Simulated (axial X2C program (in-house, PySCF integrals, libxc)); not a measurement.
OsP⁻: relativistic diatomic calculation

System: OsP⁻, single determinant with M_S = 1 and |Λ| = 1 (not the lowest found).
Method: PBE0, spin-free X2C-1e, Os dyall-acv3z, P dyall-av3z (cores contracted) (axial X2C program (in-house, PySCF integrals, libxc)).

**Summary**

- outcome: converged; a filled level lies above zero
- bond length rₑ: 2.055 Å
- ωₑ: 542.3 cm⁻¹
- energy at the minimum: −17597.59352 hartree
- depth below the fragments: 4.15 eV
- largest ⟨S²⟩ along the curve: 2.25
- hardware: 1 thread of Arm Neoverse V2, 24 GiB of memory available, shared host
- wall time: 4.9 s

**Notes**

The highest filled level (PBE0, up to 0.53 eV) lies above zero. That is common for anions, where the functional's self-interaction leaves the outer electrons unbound; only the finite basis holds them, so such levels depend on it. Caveats: 5 of the 10 points asked for were kept.

**The input**
```
{"zs": [76, 15], "q": -1, "bas": ["dyall-acv3z", "dyall-av3z"], "levels": ["PBE0", "HF", "LDA"], "cc": true, "r0": 2.18, "thr": -2.0, "nmax": 90, "npts": 10, "nst": 2, "ntry": 6}
```

The line is the task of a batch: nuclear charges, charge, bases, the levels to run, a first guess of the distance and further settings. This report covers PBE0 without spin-orbit coupling. The log is that of the reference distance 2.064 Å, started from orbitals converged before.

Launched within a batch (the task file carries these settings):
```bash
python <driver script> task.json out
```

**Log**
```
spin-free X2C-1e  PBE0
basis functions 249  fitting functions 1258  grid points 5080
iter        total energy     max residual
   1     -17597.593490607     1.89e-05
   2     -17597.593490547     4.86e-05
   3     -17597.593490636     4.84e-06
   4     -17597.593490641     8.12e-06
   5     -17597.593490648     2.00e-06
   6     -17597.593490649     1.13e-06
converged
one-electron -24744.06465479  Coulomb 7222.16871099  exact exchange -90.52220715  xc functional -277.45345038  nuclear repulsion 292.27811068
```

**The points of the curve**

| R (Å) | E (hartree) | dipole (D; origin at the first atom, positive when the second is positive) | highest filled (eV) | lowest empty (eV) |
| --- | --- | --- | --- | --- |
| 1.940 | −17597.584841 | −4.12 | 0.53 | 1.87 |
| 2.002 | −17597.591870 | −4.41 | 0.42 | 1.89 |
| 2.064 | −17597.593491 | −4.72 | 0.32 | 1.87 |
| 2.136 | −17597.590497 | −5.09 | 0.21 | 1.82 |
| 2.208 | −17597.584074 | −5.48 | 0.13 | 1.77 |

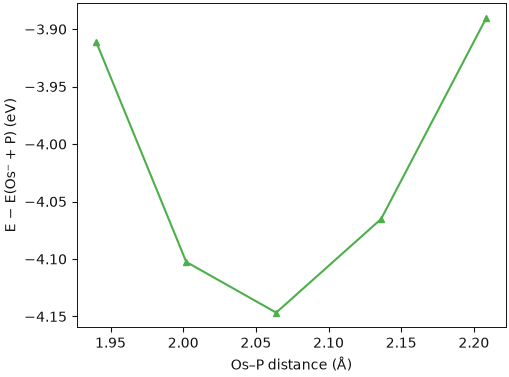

**Figure 1.** Energy at 5 bond lengths, for one set of occupations held fixed; the line joins the points. A polynomial of degree 3 through 5 points gives rₑ = 2.055 Å, ωₑ = 542.3 cm⁻¹ and Bₑ = 0.1497 cm⁻¹. The minimum lies 4.15 eV below Os⁻ + P, each computed as one determinant at the same level.

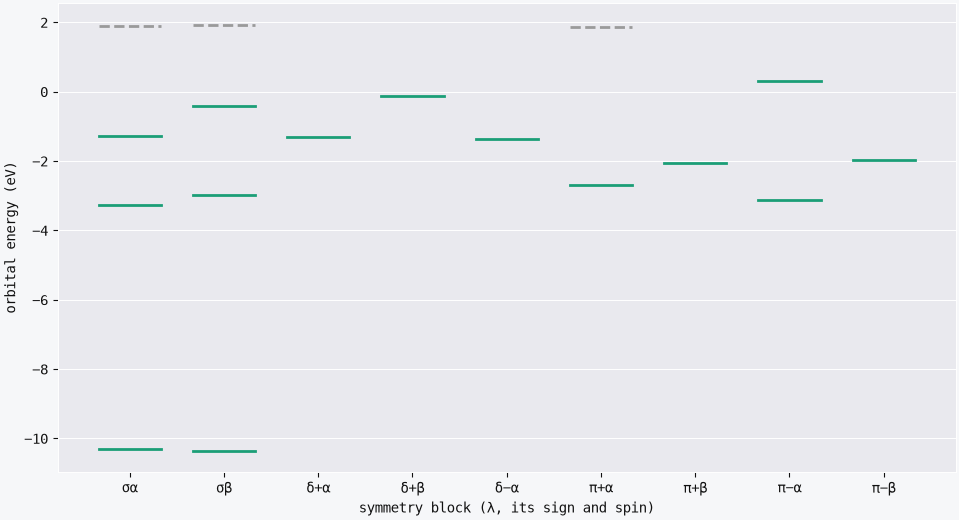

**Figure 2.** Orbital energies near the frontier at 2.06 Å, filled (solid) and empty (dashed); a label such as π−α means λ = −1 and α spin. The highest filled orbital (π−α; 47 % P p, 24 % Os d) lies at 0.32 eV, the lowest empty one (π+α; 62 % Os p, 23 % P p) at 1.87 eV. A filled level above zero is held only by the finite basis .
